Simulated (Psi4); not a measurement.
## Single-point calculation, with input and output: C$_{4}$H$_{8}$O

- system: C$_{4}$H$_{8}$O, multiplicity 3
- method: wB97X-V/cc-pVDZ, UKS (Psi4 1.11)

The geometry is that of the parent species in another charge or spin state. The geometry comes from this level: PBE0-D4/def2-TZVP.

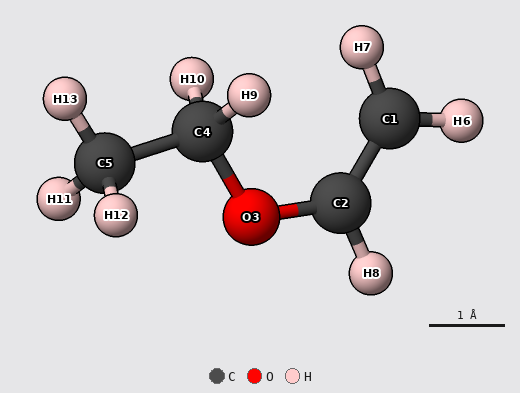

Fig. 1: The structure (ball-and-stick view, seen at a tilt; atoms are numbered from 1 in the order of the input).

Input file (c4h8o.in)
```
memory 1.6 GB

molecule geom {
  0 3
  C     -1.483900    -0.016700     1.648800
  C     -0.811000    -1.000500     1.057900
  O      0.079700    -0.912700     0.056400
  C      0.349000     0.382600    -0.445700
  C      1.365300     0.257100    -1.549500
  H     -2.168100    -0.264800     2.447900
  H     -1.385600     1.024600     1.375300
  H     -0.934800    -2.035500     1.359300
  H     -0.583600     0.829500    -0.813200
  H      0.723000     1.016100     0.368600
  H      2.290500    -0.184700    -1.175100
  H      0.984800    -0.372200    -2.356100
  H      1.595100     1.242500    -1.959900
  units angstrom
  symmetry c1
  no_reorient
  no_com
}

set basis cc-pVDZ
set reference uks
set puream true
set e_convergence 1e-09
set d_convergence 1e-08
set scf_type pk
set dft_radial_points 99
set dft_spherical_points 590
set maxiter 100

e = energy("wb97x-v")
```

Run on 1 thread of AMD EPYC (Zen 5), 64 GiB of memory available, shared host.

Command:
```bash
psi4 c4h8o.in c4h8o.out -n 1
```

The program's output
```
Psi4 1.11 release

   => Loading Basis Set <=

    Name: CC-PVDZ
    Role: ORBITAL
    Keyword: BASIS

         ---------------------------------------------------------
                                   SCF
                              UKS Reference
                        1 Threads,   1525 MiB Core
         ---------------------------------------------------------

  ==> Geometry <==

    Molecular point group: c1
    Full point group: C1

    Geometry (in Angstrom), charge = 0, multiplicity = 3:

       Center              X                  Y                   Z               Mass
    ------------   -----------------  -----------------  -----------------  -----------------
         C           -1.483900000000    -0.016700000000     1.648800000000    12.000000000000
         C           -0.811000000000    -1.000500000000     1.057900000000    12.000000000000
         O            0.079700000000    -0.912700000000     0.056400000000    15.994914619570
         C            0.349000000000     0.382600000000    -0.445700000000    12.000000000000
         C            1.365300000000     0.257100000000    -1.549500000000    12.000000000000
         H           -2.168100000000    -0.264800000000     2.447900000000     1.007825032230
         H           -1.385600000000     1.024600000000     1.375300000000     1.007825032230
         H           -0.934800000000    -2.035500000000     1.359300000000     1.007825032230
         H           -0.583600000000     0.829500000000    -0.813200000000     1.007825032230
         H            0.723000000000     1.016100000000     0.368600000000     1.007825032230
         H            2.290500000000    -0.184700000000    -1.175100000000     1.007825032230
         H            0.984800000000    -0.372200000000    -2.356100000000     1.007825032230
         H            1.595100000000     1.242500000000    -1.959900000000     1.007825032230

  Running in c1 symmetry.

  Rotational constants: A =      0.49779  B =      0.09354  C =      0.08114 [cm^-1]
  Rotational constants: A =  14923.49817  B =   2804.21390  C =   2432.47734 [MHz]
  Nuclear repulsion =  177.646947595350582

  Charge       = 0
  Multiplicity = 3
  Electrons    = 40
  Nalpha       = 21
  Nbeta        = 19

  ==> Algorithm <==

  SCF Algorithm Type is PK.
  DIIS enabled.
  MOM disabled.
  Fractional occupation disabled.
  Guess Type is SAD.
  Energy threshold   = 1.00e-09
  Density threshold  = 1.00e-08
  Integral threshold = 1.00e-12

  ==> Primary Basis <==

  Basis Set: CC-PVDZ
    Blend: CC-PVDZ
    Number of shells: 54
    Number of basis functions: 110
    Number of Cartesian functions: 115
    Spherical Harmonics?: true
    Max angular momentum: 2

  ==> DFT Potential <==

   => LibXC <=

    Version 7.1.2

   => Composite Functional: WB97X-V <=

    wB97X-V Hyb-GGA Exchange-Correlation Functional

    Deriv               =              1
    GGA                 =           TRUE
    Meta                =          FALSE

    Exchange Hybrid     =           TRUE
    MP2 Hybrid          =          FALSE

   => Exchange-Correlation Functionals <=

    1.0000   wB97X-V range-separated functional

   => Exact (HF) Exchange <=

    0.8330            HF,LR [omega = 0.3000]
    0.1670               HF

   => LibXC Density Thresholds  <==

    XC_HYB_GGA_XC_WB97X_V:  1.00E-14

   => VV10 Non-Local Parameters <=

    VV10 B              =     6.0000E+00
    VV10 C              =     1.0000E-02

   => Molecular Quadrature <=

    Radial Scheme          =       TREUTLER
    Pruning Scheme         =           NONE
    Nuclear Scheme         =       TREUTLER

    Blocking Scheme        =         OCTREE
    BS radius alpha        =              1
    Pruning alpha          =              1
    Radial Points          =             99
    Spherical Points       =            590
    Total Points           =         710362
    Total Blocks           =           4987
    Max Points             =            256
    Max Functions          =            110
    Weights Tolerance      =       1.00E-15

  ==> Integral Setup <==

  Using in-core PK algorithm.
   Calculation information:
      Number of atoms:                  13
      Number of AO shells:              54
      Number of primitives:            150
      Number of atomic orbitals:       115
      Number of basis functions:       110

      Integral cutoff                 1.00e-12
      Number of threads:                 1

  Performing in-core PK
  Using 55915695 doubles for integral storage.
  We computed 1031818 shell quartets total.
  Whereas there are 1103355 unique shell quartets.

  Computing range-separated integrals for PK
  We computed 1031818 wK shell quartets total.
  Whereas there are 1103355 wK unique shell quartets.

  ==> DiskJK: Disk-Based J/K Matrices <==

    J tasked:                  Yes
    K tasked:                  Yes
    wK tasked:                 Yes
    Omega:               3.000E-01
    Memory [MiB]:             1117
    Schwarz Cutoff:          1E-12

  Cached 1.5% of DFT collocation blocks in 0.026 [GiB].

  Minimum eigenvalue in the overlap matrix is 3.4240043989E-03.
  Reciprocal condition number of the overlap matrix is 6.0885484329E-04.
    Using symmetric orthogonalization.

  ==> Pre-Iterations <==

  SCF Guess: Superposition of Atomic Densities via on-the-fly atomic UHF (no occupation information).

   -------------------------
    Irrep   Nso     Nmo
   -------------------------
     A        110     110
   -------------------------
    Total     110     110
   -------------------------

  ==> Iterations <==

                        Total Energy        Delta E     RMS |[F,P]|

   @UKS iter SAD:  -231.61882007057324   -2.31619e+02   0.00000e+00
   @UKS iter   1:  -231.98629419285575   -3.67474e-01   5.20158e-03 ADIIS/DIIS
   @UKS iter   2:  -232.11270010797713   -1.26406e-01   3.67617e-03 ADIIS/DIIS
   @UKS iter   3:  -232.19134101317783   -7.86409e-02   7.37685e-04 ADIIS/DIIS
   @UKS iter   4:  -232.19570635938885   -4.36535e-03   4.95685e-04 ADIIS/DIIS
   @UKS iter   5:  -232.19799380413616   -2.28744e-03   1.32694e-04 ADIIS/DIIS
   @UKS iter   6:  -232.19862282726274   -6.29023e-04   7.45906e-05 DIIS
   @UKS iter   7:  -232.19878723346903   -1.64406e-04   2.91404e-05 DIIS
   @UKS iter   8:  -232.19880446258517   -1.72291e-05   9.27704e-06 DIIS
   @UKS iter   9:  -232.19880618319019   -1.72061e-06   2.57404e-06 DIIS
   @UKS iter  10:  -232.19880629585364   -1.12663e-07   8.86018e-07 DIIS
   @UKS iter  11:  -232.19880630361203   -7.75839e-09   2.88902e-07 DIIS
   @UKS iter  12:  -232.19880630482922   -1.21719e-09   9.25579e-08 DIIS
   @UKS iter  13:  -232.19880630496695   -1.37732e-10   3.28434e-08 DIIS
   @UKS iter  14:  -232.19880630498227   -1.53193e-11   1.05025e-08 DIIS
   @UKS iter  15:  -232.19880630498398   -1.70530e-12   4.48824e-09 DIIS
  Energy and wave function converged.

  ==> Post-Iterations <==

   Electrons on quadrature grid:
      Nalpha   =   20.9999990050 ; deviation = -9.950e-07
      Nbeta    =   18.9999989048 ; deviation = -1.095e-06
      Ntotal   =   39.9999979098 ; deviation = -2.090e-06

   @Spin Contamination Metric:   5.790655016E-03
   @S^2 Expected:                2.000000000E+00
   @S^2 Observed:                2.005790655E+00
   @S   Expected:                1.000000000E+00
   @S   Observed:                1.000000000E+00

    Orbital Energies [Eh]
    ---------------------

    Alpha Occupied:

       1A    -19.264496     2A    -10.337244     3A    -10.285900
       4A    -10.280658     5A    -10.274965     6A     -1.208468
       7A     -0.924213     8A     -0.883062     9A     -0.772904
      10A     -0.690393    11A     -0.622746    12A     -0.609298
      13A     -0.590286    14A     -0.513223    15A     -0.512691
      16A     -0.499944    17A     -0.471158    18A     -0.448647
      19A     -0.439600    20A     -0.386160    21A     -0.155314

    Alpha Virtual:

      22A      0.150512    23A      0.176388    24A      0.184017
      25A      0.200849    26A      0.215405    27A      0.228139
      28A      0.237558    29A      0.247858    30A      0.276423
      31A      0.323042    32A      0.359343    33A      0.426632
      34A      0.509202    35A      0.535350    36A      0.564466
      37A      0.568607    38A      0.568776    39A      0.589956
      40A      0.616297    41A      0.644505    42A      0.647404
      43A      0.673876    44A      0.738294    45A      0.743750
      46A      0.750554    47A      0.764164    48A      0.771140
      49A      0.780338    50A      0.809998    51A      0.813388
      52A      0.892832    53A      0.916095    54A      0.985525
      55A      1.010831    56A      1.056875    57A      1.094460
      58A      1.099663    59A      1.109393    60A      1.171674
      61A      1.205508    62A      1.299122    63A      1.313218
      64A      1.344265    65A      1.356203    66A      1.438969
      67A      1.496910    68A      1.532540    69A      1.533126
      70A      1.598161    71A      1.663356    72A      1.664090
      73A      1.695988    74A      1.714732    75A      1.717918
      76A      1.737428    77A      1.753879    78A      1.757220
      79A      1.807814    80A      1.812593    81A      1.829829
      82A      1.848492    83A      1.908487    84A      1.930309
      85A      1.974829    86A      1.993266    87A      2.045978
      88A      2.049919    89A      2.117259    90A      2.146941
      91A      2.214983    92A      2.226105    93A      2.314796
      94A      2.320590    95A      2.339914    96A      2.394273
      97A      2.482153    98A      2.550566    99A      2.554032
     100A      2.583574   101A      2.592436   102A      2.672640
     103A      2.680973   104A      2.774529   105A      2.993651
     106A      3.017795   107A      3.148814   108A      3.215849
     109A      3.467790   110A      3.593795

    Beta Occupied:

       1A    -19.258229     2A    -10.337509     3A    -10.280665
       4A    -10.275552     5A    -10.263831     6A     -1.192536
       7A     -0.909910     8A     -0.849108     9A     -0.766128
      10A     -0.673357    11A     -0.608410    12A     -0.595050
      13A     -0.576481    14A     -0.508176    15A     -0.495775
      16A     -0.487075    17A     -0.464545    18A     -0.430427
      19A     -0.411023

    Beta Virtual:

      20A     -0.037415    21A      0.151468    22A      0.180366
      23A      0.188424    24A      0.193966    25A      0.203633
      26A      0.217538    27A      0.232049    28A      0.243866
      29A      0.251011    30A      0.280792    31A      0.324216
      32A      0.372181    33A      0.430480    34A      0.510423
      35A      0.539299    36A      0.565901    37A      0.580785
      38A      0.603349    39A      0.605107    40A      0.623469
      41A      0.669909    42A      0.676207    43A      0.706322
      44A      0.741623    45A      0.750907    46A      0.753208
      47A      0.765595    48A      0.774332    49A      0.788346
      50A      0.812440    51A      0.825219    52A      0.902705
      53A      0.923776    54A      1.002901    55A      1.012810
      56A      1.087146    57A      1.105284    58A      1.129360
      59A      1.149158    60A      1.174497    61A      1.233476
      62A      1.302406    63A      1.314391    64A      1.347418
      65A      1.379705    66A      1.439796    67A      1.504598
      68A      1.532738    69A      1.542604    70A      1.602091
      71A      1.672563    72A      1.678947    73A      1.705816
      74A      1.718603    75A      1.725598    76A      1.738976
      77A      1.754826    78A      1.765848    79A      1.809519
      80A      1.813957    81A      1.847872    82A      1.861259
      83A      1.909743    84A      1.933229    85A      1.978079
      86A      2.019894    87A      2.062211    88A      2.076084
      89A      2.139933    90A      2.149647    91A      2.226330
      92A      2.233220    93A      2.315378    94A      2.325174
      95A      2.345559    96A      2.397163    97A      2.489568
      98A      2.551138    99A      2.556037   100A      2.591181
     101A      2.594705   102A      2.673719   103A      2.683235
     104A      2.785242   105A      3.004528   106A      3.036733
     107A      3.168389   108A      3.236843   109A      3.473454
     110A      3.602312

    Final Occupation by Irrep:
              A
    DOCC [    19 ]
    SOCC [     2 ]
    NA   [    21 ]
    NB   [    19 ]

  @UKS Final Energy:  -232.19880630498398

   => Energetics <=

    Nuclear Repulsion Energy =            177.6469475953505821
    One-Electron Energy =                -664.9974012453621981
    Two-Electron Energy =                 277.8797667213547697
    DFT Exchange-Correlation Energy =     -22.8846954430802398
    Empirical Dispersion Energy =           0.0000000000000000
    VV10 Nonlocal Energy =                  0.1565760667531404
    Total Energy =                       -232.1988063049839468

  UHF NO Occupations:
  HONO-2 :   19  A 1.9989452
  HONO-1 :   20  A 1.0000000
  HONO-0 :   21  A 1.0000000
  LUNO+0 :   22  A 0.0010548
  LUNO+1 :   23  A 0.0007105
  LUNO+2 :   24  A 0.0006471
  LUNO+3 :   25  A 0.0002419

Computation Completed

Properties will be evaluated at   0.000000,   0.000000,   0.000000 [a0]

Properties computed using the SCF density matrix

 Multipole Moments:

 ------------------------------------------------------------------------------------
     Multipole            Electronic (a.u.)      Nuclear  (a.u.)        Total (a.u.)
 ------------------------------------------------------------------------------------

 L = 1.  Multiply by 2.5417464519 to convert [e a0] to [Debye]
 Dipole X            :          4.4955562           -4.3930463            0.1025098
 Dipole Y            :         16.2568425          -15.7057028            0.5511397
 Dipole Z            :         -7.6958725            7.4965435           -0.1993290
 Magnitude           :                                                    0.5949750

 ------------------------------------------------------------------------------------

	total time  =        278 seconds =       4.63 minutes

    Psi4 run time: 0:04:37.89
```

Summary

```json
{"quantity": "outcome", "value": "converged"}
{"quantity": "total energy", "value": "−232.198806 hartree"}
{"quantity": "basis functions", "value": "110"}
{"quantity": "⟨S²⟩", "value": "2.006"}
{"quantity": "dipole moment", "value": "1.51 D"}
{"quantity": "wall time", "value": "4.6 min"}
{"quantity": "peak memory", "value": "0.75 GiB"}
```
